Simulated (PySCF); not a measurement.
Consider C5H16AlNS (SMILES CC(C)(C)S[CH2][AlH2-][NH3+]).

The calculation's input:

```
{"job": {"kind": "nmr", "xc": "PBE0", "basis": "pcSseg-1"}, "charge": 0, "multiplicity": 1}
C     -0.907548    -0.474570    -1.188672
C     -1.522792     0.007586     0.111959
C     -2.319631     1.289727    -0.104791
C     -2.410788    -1.075852     0.717295
S     -0.209231     0.319097     1.377629
C      1.098791     1.251287     0.457981
Al     1.809464    -0.468145    -0.352593
N      3.785333    -0.302626     0.183522
H     -0.274982    -1.350132    -1.010795
H     -0.283832     0.298955    -1.642161
H     -1.689292    -0.746889    -1.897700
H     -3.134121     1.111892    -0.805759
H     -1.685960     2.075564    -0.510618
H     -2.737518     1.636760     0.837393
H     -2.804407    -0.747316     1.676769
H     -1.836165    -1.985455     0.876888
H     -3.244073    -1.297013     0.052214
H      0.606185     2.108628    -0.009351
H      1.687829     1.670189     1.287213
H      1.628207    -1.832690     0.406244
H      2.034721    -0.524933    -1.899870
H      4.204570    -1.152705    -0.181179
H      4.262106     0.494244    -0.230712
H      3.931399    -0.285838     1.190512
```

Command:

```sh
OMP_NUM_THREADS=1 python probes_run.py task.json out
```

Geometry: GFN2-xTB.

The calculation used PySCF 2.14.0, PBE0/pcSseg-1, SCF density, gas phase, non-relativistic.

Q: Predict the electron density and electron localisation function between the atoms.

A: C–Al (2.03 Å): ρ is about 0.63 e/Å³ halfway; the ELF peaks at about 0.95 between the atoms, as expected for a polar covalent bond.
Al–N (2.05 Å): the density is about 0.46 e/Å³ at the midpoint; the ELF peaks at about 0.95 in the valence shell of N, 0.7 Å from its nucleus, and is about 0.70 at the midpoint.
N–H (1.02 Å): the density is about 2.9 e/Å³ at the midpoint; the ELF climbs to about 1 towards the hydrogen, as it does in any bond to H; an ordinary covalent bond to hydrogen.
C–H (1.09 Å): ρ at the midpoint is about 2 e/Å³; the ELF climbs to about 1 towards the hydrogen (an ordinary covalent bond to hydrogen).

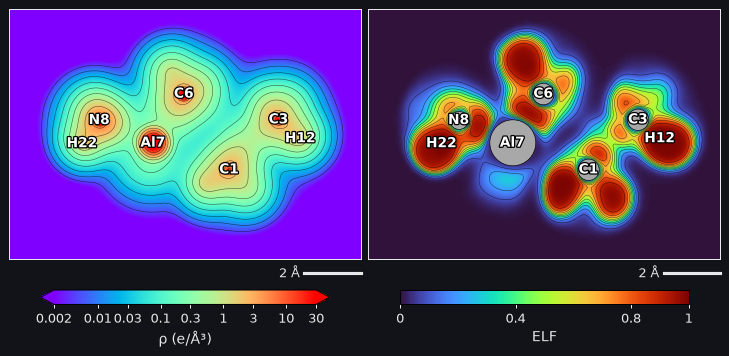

Computed electron density and electron localisation function on the plane of atoms C6, Al7 and N8, in this order. Grey discs cover the atomic cores in the ELF map. 

Time and hardware: the PBE0/pcSseg-1 NMR shielding run behind this (24 atoms in its input) took 56 s (wall time) on one thread of Arm Neoverse V2, with a peak memory of 1.1 GiB. The host was shared with other jobs, which can slow a run.
